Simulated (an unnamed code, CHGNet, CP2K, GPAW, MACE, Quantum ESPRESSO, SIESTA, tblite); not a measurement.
**Random packing of Na45P55 (at. %) (65 atoms) in CP2K**

Aim: run random packing of Na45P55 (at. %) (65 atoms) in CP2K and see how near its forces come to a plane-wave reference.

Main program and level: CP2K 2026.2; the method is named at each step.

### Step 1. Set-up

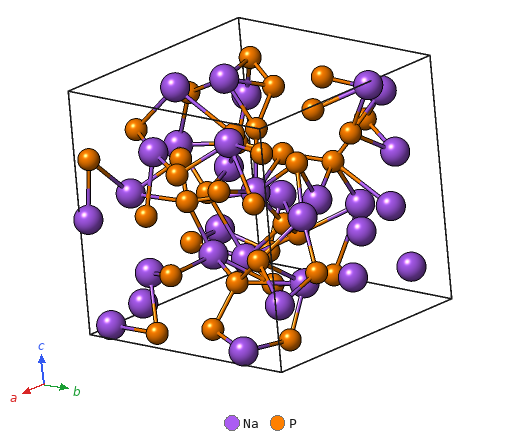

Start, viewed slightly off an axis; sodium purple, phosphorus orange. Bonds to atoms that aren't drawn are left out. Some periodic images of atoms are drawn too.

The cell holds 65 atoms: 29 Na and 36 P. Its edges and angles: a = 11.120 Å, b = 11.120 Å, c = 11.120 Å, α = 90.0°, β = 90.0°, γ = 90.0°. 65 atoms (29 Na, 36 P) packed at random in a cube at 2.15 g/cm³ and pushed apart as soft spheres; a start for melting by ab initio MD, not an equilibrated structure. Then every atom was moved at random, 0.05 Å r.m.s. a Cartesian component.

The yardstick, on the same geometry:

| Property | Result |
| --- | --- |
| method | Kohn-Sham DFT, PBE, PAW, plane waves (unnamed code); cutoff 420 eV, Γ point, fermi-dirac smearing of 0.05 eV; PAW set soft_2 |
| r.m.s. force component | 0.7795 eV/Å |
| longest force | 2.919 eV/Å |
| pressure | 3.044 GPa |
| SCF cycles | 11 |
| time | 18 s on 4 threads of Arm Neoverse V1, shared host |
| CPU time | 66 s |

### Step 2. PBE, DZVP-MOLOPT-SR, 1200/50 Ry, diagonalisation

Method: Kohn-Sham DFT, PBE, GTH-PBE pseudopotentials, Gaussian and plane waves, DZVP-MOLOPT-SR-GTH, diagonalisation.

Contents of input.inp:

```
&GLOBAL
  PROJECT cell
  RUN_TYPE ENERGY_FORCE
  PRINT_LEVEL LOW
&END GLOBAL
&FORCE_EVAL
  METHOD QS
  STRESS_TENSOR ANALYTICAL
  &DFT
    BASIS_SET_FILE_NAME BASIS_MOLOPT
    POTENTIAL_FILE_NAME GTH_POTENTIALS
    &MGRID
      CUTOFF 1200
      REL_CUTOFF 50
      NGRIDS 5
    &END MGRID
    &QS
      EPS_DEFAULT 1.0E-12
    &END QS
    &SCF
      SCF_GUESS ATOMIC
      EPS_SCF 5.0E-06
      MAX_SCF 200
      ADDED_MOS 38
      &DIAGONALIZATION
        ALGORITHM STANDARD
      &END DIAGONALIZATION
      &SMEAR ON
        METHOD FERMI_DIRAC
        ELECTRONIC_TEMPERATURE [K] 580
      &END SMEAR
      &MIXING
        METHOD BROYDEN_MIXING
        ALPHA 0.15
        NBROYDEN 12
      &END MIXING
      &PRINT
        &RESTART OFF
        &END RESTART
      &END PRINT
    &END SCF
    &XC
      &XC_FUNCTIONAL PBE
      &END XC_FUNCTIONAL
    &END XC
    &PRINT
      &MULLIKEN ON
      &END MULLIKEN
      &HIRSHFELD ON
        SHAPE_FUNCTION DENSITY
      &END HIRSHFELD
      &MO ON
        EIGENVALUES T
        OCCUPATION_NUMBERS T
        MO_INDEX_RANGE 210 233
        &EACH
          QS_SCF 0
        &END EACH
        ADD_LAST NUMERIC
      &END MO
    &END PRINT
  &END DFT
  &SUBSYS
    &CELL
      A 11.11950 0.00000 0.00000
      B 0.00000 11.11950 0.00000
      C 0.00000 0.00000 11.11950
    &END CELL
    &COORD
      SCALED
      Na 0.96906 0.77913 0.04266
      Na 0.43205 0.02577 0.61207
      Na 0.94372 0.06404 0.03190
      Na 0.21000 0.99836 0.19498
      Na 0.55331 0.74467 0.19161
      Na 0.72098 0.30797 0.97953
      Na 0.88706 0.31675 0.76432
      Na 0.41064 0.31145 0.18423
      Na 0.10424 0.81824 0.38423
      Na 0.12942 0.12751 0.74139
      Na 0.19847 0.06438 0.45646
      Na 0.81160 0.17016 0.22307
      Na 0.36733 0.89733 0.37189
      Na 0.47864 0.34497 0.94716
      Na 0.72024 0.02050 0.49861
      Na 0.03969 0.18165 0.31123
      Na 0.96241 0.00999 0.46180
      Na 0.32168 0.96007 0.96869
      Na 0.36469 0.67531 0.46691
      Na 0.59276 0.80266 0.48413
      Na 0.02725 0.58369 0.33366
      Na 0.52565 0.50157 0.52012
      Na 0.13162 0.89288 0.62761
      Na 0.30817 0.77484 0.14613
      Na 0.90357 0.93248 0.23611
      Na 0.84641 0.68478 0.84761
      Na 0.13082 0.84981 0.87191
      Na 0.70230 0.01762 0.04071
      Na 0.64071 0.35623 0.27545
      P 0.49710 0.81905 0.89907
      P 0.21104 0.24158 0.93765
      P 0.46091 0.07671 0.22810
      P 0.49484 0.70516 0.66194
      P 0.69809 0.29491 0.50096
      P 0.66373 0.54327 0.80537
      P 0.90516 0.90970 0.85656
      P 0.75495 0.11255 0.78570
      P 0.70632 0.78551 0.01155
      P 0.96774 0.32444 0.52666
      P 0.43258 0.10699 0.83941
      P 0.30555 0.22107 0.61219
      P 0.77029 0.71342 0.34410
      P 0.26781 0.40511 0.86169
      P 0.17931 0.21896 0.12940
      P 0.74419 0.51309 0.59038
      P 0.91819 0.38081 0.27642
      P 0.44397 0.45939 0.74962
      P 0.33310 0.85436 0.75838
      P 0.46251 0.18653 0.45015
      P 0.26210 0.41676 0.58566
      P 0.74019 0.56272 0.22225
      P 0.67134 0.92521 0.29838
      P 0.36656 0.48821 0.33972
      P 0.12232 0.50045 0.05756
      P 0.93160 0.01226 0.70023
      P 0.59414 0.18410 0.62840
[... 5 atom lines left out ...]
      P 0.89963 0.56093 0.07844
      P 0.48798 0.51561 0.13212
      P 0.15473 0.57954 0.54617
      P 0.20507 0.40721 0.23649
    &END COORD
    &KIND Na
      BASIS_SET DZVP-MOLOPT-SR-GTH-q9
      POTENTIAL GTH-PBE-q9
    &END KIND
    &KIND P
      BASIS_SET DZVP-MOLOPT-SR-GTH-q5
      POTENTIAL GTH-PBE-q5
    &END KIND
  &END SUBSYS
  &PRINT
    &FORCES ON
    &END FORCES
    &STRESS_TENSOR ON
    &END STRESS_TENSOR
  &END PRINT
&END FORCE_EVAL
```

Run with:

```sh
$ OMP_NUM_THREADS=1 cp2k.psmp -i input.inp > output.txt
```

Numbers of over 12 decimals in the logs are rounded to 6 here.

Log:

```text
CP2K| version string:                                       CP2K version 2026.2
 CP2K| Input file name                                                 input.inp
 GLOBAL| Basis set file name                                        BASIS_MOLOPT
 GLOBAL| Potential file name                                      GTH_POTENTIALS
 GLOBAL| Run type                                                   ENERGY_FORCE
 GLOBAL| Total number of message passing processes                             1
 GLOBAL| Number of threads for this process                                    1
 TOTAL NUMBERS AND MAXIMUM NUMBERS
  Total number of            - Atomic kinds:                                   2
                             - Atoms:                                         65
                             - Shell sets:                                    65
                             - Shells:                                       325
                             - Primitive Cartesian functions:                347
                             - Cartesian basis functions:                    765
                             - Spherical basis functions:                    729
  Maximum angular momentum of- Orbital basis functions:                        2
                             - Local part of the GTH pseudopotential:          2
                             - Non-local part of the GTH pseudopotential:      2
 SCF PARAMETERS         Density guess:                                    ATOMIC
                        max_scf:                                             200
                        eps_scf:                                        5.00E-06
                        added MOs                                        38    0
                        Mixing method:                            BROYDEN_MIXING
                                                charge density mixing in g-space
                        Smear method:                                FERMI_DIRAC
                        Electronic temperature [K]:                        580.0
                        Electronic temperature [a.u.]:                  1.84E-03
                        Accuracy threshold:                             1.00E-10
 Extrapolation method: initial_guess
 Number of electrons:                                                        441
 Number of occupied orbitals:                                                221
 Number of molecular orbitals:                                               259
 Number of orbital functions:                                                729
 Number of independent orbital functions:                                    729
 SCF WAVEFUNCTION OPTIMIZATION
  Step     Update method      Convergence         Total energy    Change
     1 NoMix/Diag. 0.15E+00     0.93897945     -1627.9728701542 -1.63E+03
     2 Broy./Diag. 0.15E+00     0.24663052     -1610.0364455449  1.79E+01
     3 Broy./Diag. 0.15E+00     0.34072024     -1614.9366358719 -4.90E+00
     4 Broy./Diag. 0.15E+00     0.20636691     -1618.7473568697 -3.81E+00
[...]
19 Broy./Diag. 0.15E+00     0.00000538     -1622.9150952679  4.44E-06
    20 Broy./Diag. 0.15E+00     0.00000204     -1622.9150582383  3.70E-05
  *** SCF run converged in    20 steps ***
  Electronic density on regular grids:       -440.9999999998        0.0000000002
  Core density on regular grids:              440.9999999997       -0.0000000003
  Total charge density on r-space grids:       -0.0000000001
  Total charge density g-space grids:          -0.0000000001
  Overlap energy of the core charge distribution:               1.32978e-09
  Self energy of the core charge distribution:              -4271.767992
  Core Hamiltonian energy:                                   1124.415969
  Hartree energy:                                            1793.197428
  Exchange-correlation energy:                               -268.745616
  Electronic entropic energy:                                  -0.014847
  Fermi energy:                                                 0.161540
  Total energy:                                             -1622.915058
  Total energy (extrapolated to T->0):                      -1622.907635
 MO| EIGENVALUES AND OCCUPATION NUMBERS
 MO|
 MO|  Index      Eigenvalue [a.u.]        Eigenvalue [eV]             Occupation
 MO|    210               0.136107               3.703647               1.999998
 MO|    211               0.139134               3.786016               1.999990
 MO|    212               0.142281               3.871655               1.999944
[...]
MO|    232               0.191866               5.220933               0.000000
 MO|    233               0.193095               5.254379               0.000000
 MO| Sum:                                                             441.000000
 MO| E(Fermi):            0.161540 a.u.          4.395719 eV
 !-----------------------------------------------------------------------------!
                     Mulliken Population Analysis
 #  Atom  Element  Kind  Atomic population                           Net charge
       1     Na       1          8.667337                              0.332663
       2     Na       1          8.807402                              0.192598
       3     Na       1          8.800915                              0.199085
[...]
64     P        2          5.199995                             -0.199995
      65     P        2          5.080700                             -0.080700
 # Total charge                            441.000000                  0.000000
 !-----------------------------------------------------------------------------!
 !-----------------------------------------------------------------------------!
                           Hirshfeld Charges
  #Atom  Element  Kind  Ref Charge     Population                    Net charge
      1       Na     1       9.000          8.885                         0.115
      2       Na     1       9.000          8.878                         0.122
      3       Na     1       9.000          8.899                         0.101
[...]
64       P      2       5.000          5.084                        -0.084
     65       P      2       5.000          5.039                        -0.039
  Total Charge                                                           -0.000
 !-----------------------------------------------------------------------------!
 ENERGY| Total FORCE_EVAL ( QS ) energy [hartree]          -1622.914949
 FORCES| Atomic forces [hartree/bohr]
 FORCES|   Atom     x               y               z               |f|
 FORCES|      1  1.27034178E-02 -3.52327960E-03  1.01798686E-02   1.66559313E-02
 FORCES|      2  4.04691645E-03 -3.85784611E-02  1.28303254E-02   4.08569754E-02
 FORCES|      3  2.08162986E-02  8.85801693E-03 -9.94455368E-03   2.47118777E-02
[...]
FORCES|     64 -1.04355126E-02 -1.97201721E-03  2.28705799E-02   2.52161100E-02
 FORCES|     65 -2.09815652E-02  7.56196111E-03 -4.17960241E-03   2.26909324E-02
 FORCES| Sum     1.63849909E-02  2.09300178E-04 -3.40816392E-03
 FORCES| Total atomic force                                       1.67370043E-02
 STRESS| Analytical stress tensor [bar]
 STRESS|                        x                   y                   z
 STRESS|      x        3.08256150827E+04   5.65028661448E+03  -3.41623875363E+03
 STRESS|      y        5.65028661448E+03   4.06742849714E+04  -5.87457412258E+03
 STRESS|      z       -3.41623875363E+03  -5.87457412258E+03   2.99828908606E+04
 STRESS| 1/3 Trace                                             3.38275969716E+04
```

Banners, paths, timers and routine set-up lines are dropped from the logs unmarked, and long logs keep their key lines alone; longer cuts are marked.

Numbers from this run, and their distance from the reference:

| Quantity | Value |
| --- | --- |
| r.m.s. force component | 0.7985 eV/Å |
| r.m.s. difference of force components | 108.6 meV/Å |
| longest difference of force vectors | 393.2 meV/Å |
| force difference over r.m.s. force | 13.93 % |
| slope of forces against the reference's | 1.015 |
| correlation of force components | 0.9908 |
| pressure | 3.383 GPa |
| pressure difference | 0.3384 GPa |

Length of the force difference by element (eV/Å):

```
element  atoms   mean  most
     Na     29   0.26  0.39
      P     36  0.066  0.11
```

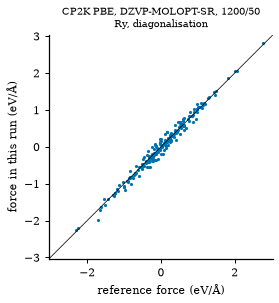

Force components against those of the reference; the line marks equality.

Local excerpt of 10 atoms (numbers count through the whole input) about P33, which bears the longest force; x, y, z are measured from there.

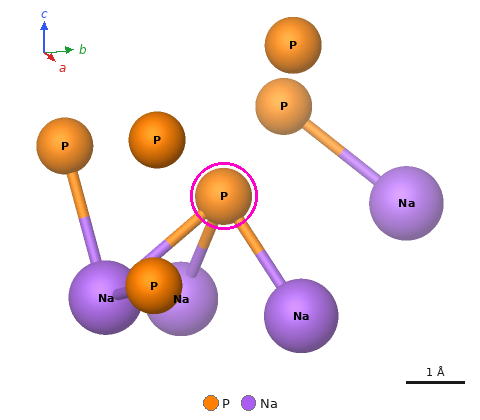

The atoms of the table, within 3.7 Å (arrows a, b, c point along x, y, z); some may hide others; the central atom is ringed.

| atom | x | y | z | distance (Å) | Hirshfeld charge (e) | Fx | Fy | Fz (eV/Å) |
| --- | --- | --- | --- | --- | --- | --- | --- | --- |
| P33 | 0.00 | 0.00 | 0.00 | 0.00 | -0.14 | -0.92 | 0.20 | 2.82 |
| Na20 | 1.09 | 1.08 | -1.98 | 2.50 | 0.14 | 0.76 | 0.07 | -0.04 |
| Na19 | -1.45 | -0.33 | -2.17 | 2.63 | 0.10 | -0.82 | 0.18 | 0.26 |
| P48 | -1.80 | 1.66 | 1.07 | 2.67 | -0.16 | 2.05 | -1.30 | -0.83 |
| Na22 | 0.34 | -2.26 | -1.58 | 2.78 | 0.14 | -0.37 | -1.00 | -0.06 |
| P30 | 0.03 | 1.27 | 2.64 | 2.93 | -0.02 | 0.84 | -0.05 | 0.01 |
| P47 | -0.57 | -2.73 | 0.97 | 2.96 | -0.01 | -0.23 | 0.75 | -0.95 |
| P35 | 1.88 | -1.80 | 1.59 | 3.05 | -0.07 | -0.85 | -1.24 | -2.21 |
| P45 | 2.77 | -2.14 | -0.80 | 3.59 | -0.02 | 0.82 | -0.55 | 2.06 |
| Na2 | -0.70 | 3.57 | -0.55 | 3.67 | 0.12 | 0.21 | -1.98 | 0.66 |

Forces lie 14 % from the reference's.

The difference per atom is largest on Na (0.26 eV/Å on average, against 0.066 on P). The forces add up to 0.86 eV/Å instead of zero, usually a sign of too coarse a grid.

### Step 3. PBE, DZVP-MOLOPT-SR, 420/50 Ry, diagonalisation

Method: Kohn-Sham DFT, PBE, GTH-PBE pseudopotentials, Gaussian and plane waves, DZVP-MOLOPT-SR-GTH, diagonalisation.

input.inp: that of step 2 with these lines changed.

```diff
@@ -12,5 +12,4 @@
     &MGRID
-      CUTOFF 1200
+      CUTOFF 420
       REL_CUTOFF 50
-      NGRIDS 5
     &END MGRID
@@ -69,4 +68,27 @@
     &COORD
-      SCALED
-[... 65 atom lines left out: the same atoms as in the first run ...]
+      Na 10.77546 8.66354 0.47436
+      Na 4.80418 0.28655 6.80591
+      Na 10.49369 0.71209 0.35471
+      Na 2.33509 11.10126 2.16808
+      Na 6.15253 8.28036 2.13061
+      Na 8.01694 3.42447 10.89188
+      Na 9.86366 3.52210 8.49886
+      Na 4.56611 3.46317 2.04855
+      Na 1.15910 9.09842 4.27245
+      Na 1.43909 1.41785 8.24389
+      Na 2.20689 0.71587 5.07561
+      Na 9.02459 1.89209 2.48043
+      Na 4.08453 9.97786 4.13523
+      Na 5.32224 3.83589 10.53195
+      Na 8.00871 0.22795 5.54429
+      Na 0.44133 2.01986 3.46072
+      Na 10.70152 0.11108 5.13499
+      Na 3.57692 10.67550 10.77135
+      Na 4.05517 7.50911 5.19181
+      Na 6.59119 8.92518 5.38328
+[... 41 atom lines left out ...]
+      P 10.00344 6.23726 0.87221
+      P 5.42609 5.73333 1.46911
+      P 1.72052 6.44420 6.07314
+      P 2.28028 4.52797 2.62965
     &END COORD
```

Run with:

```sh
$ OMP_NUM_THREADS=2 cp2k.psmp -i input.inp > output.txt
```

Log:

```text
CP2K| version string:                                       CP2K version 2026.2
 CP2K| Input file name                                                 input.inp
 GLOBAL| Basis set file name                                        BASIS_MOLOPT
 GLOBAL| Potential file name                                      GTH_POTENTIALS
 GLOBAL| Run type                                                   ENERGY_FORCE
 GLOBAL| Total number of message passing processes                             1
 GLOBAL| Number of threads for this process                                    2
 TOTAL NUMBERS AND MAXIMUM NUMBERS
  Total number of            - Atomic kinds:                                   2
                             - Atoms:                                         65
[... lines left out ...]
                        Smear method:                                FERMI_DIRAC
[... lines left out ...]
 Number of electrons:                                                        441
[... lines left out ...]
  Step     Update method      Convergence         Total energy    Change
[... lines left out ...]
  *** SCF run converged in    20 steps ***
[... lines left out ...]
  Fermi energy:                                                 0.161016
  Total energy:                                             -1622.993636
  Total energy (extrapolated to T->0):                      -1622.986219
[... lines left out ...]
 MO| E(Fermi):            0.161016 a.u.          4.381468 eV
[... lines left out ...]
 !-----------------------------------------------------------------------------!
 !-----------------------------------------------------------------------------!
                           Hirshfeld Charges
  #Atom  Element  Kind  Ref Charge     Population                    Net charge
      1       Na     1       9.000          8.886                         0.114
      2       Na     1       9.000          8.879                         0.121
      3       Na     1       9.000          8.901                         0.099
[...]
64       P      2       5.000          5.083                        -0.083
     65       P      2       5.000          5.039                        -0.039
  Total Charge                                                           -0.000
 !-----------------------------------------------------------------------------!
 ENERGY| Total FORCE_EVAL ( QS ) energy [hartree]          -1622.993530
 FORCES| Atomic forces [hartree/bohr]
 FORCES|   Atom     x               y               z               |f|
 FORCES|      1  2.81782070E-02 -2.81393509E-03  1.91614308E-02   3.41919583E-02
 FORCES|      2 -9.54200989E-05 -1.47617699E-02  5.44380311E-03   1.57338472E-02
 FORCES|      3  1.56973851E-02  1.31076203E-02  1.31158645E-02   2.42949277E-02
[...]
FORCES|     64 -1.08291776E-02 -2.03747862E-03  2.24580026E-02   2.50156808E-02
 FORCES|     65 -2.09593821E-02  7.69583444E-03 -4.05792588E-03   2.26933543E-02
 FORCES| Sum     8.76971329E-02  3.75432237E-02  8.51292757E-02
 FORCES| Total atomic force                                       1.27856460E-01
 STRESS| Analytical stress tensor [bar]
 STRESS|                        x                   y                   z
 STRESS|      x        3.28561763850E+04   5.74517436985E+03  -3.52517779018E+03
 STRESS|      y        5.74517436985E+03   4.42427112547E+04  -5.94251494886E+03
 STRESS|      z       -3.52517779018E+03  -5.94251494886E+03   3.19725770202E+04
 STRESS| 1/3 Trace                                             3.63571548866E+04
```

Compared with the plane-wave run:

```yaml
r_m_s_force_component: 0.8637 eV/Å
r_m_s_difference_of_force_components: 424.2 meV/Å
longest_difference_of_force_vectors: 1577 meV/Å
force_difference_over_r_m_s_force: 54.43 %
slope_of_forces_against_the_reference_s: 0.9658
correlation_of_force_components: 0.8734
pressure: 3.636 GPa
pressure_difference: 0.5913 GPa
energy_less_the_same_level_run_s: -32.9 meV/atom
r_m_s_force_difference_from_the_same_level_run: 443 meV/Å
```

This is a coarse setting, run to see what it loses.

Against the first run (14 %), the force difference from the reference is 54 %: the grid matters here.

The difference per atom is largest on Na (1.0 eV/Å on average, against 0.070 on P). The forces add up to 6.6 eV/Å instead of zero, usually a sign of too coarse a grid.

(Continued in part 2 of 2.)

[Also dropped from logs without a mark: logging warnings of Python, and SIESTA's first energy breakdown and zero terms.]

[Logs are printed without paths, hosts, clocks, repeated set-up lines and the standing remarks that a program may print on its own settings, such as how far it seeks lower states.]

[Hosts, paths, dates, database ids (printed as entryN), source tags and the programs' standing remarks are cut or masked in the printed files.]

[This study's Quantum ESPRESSO runs used version 7.5.]
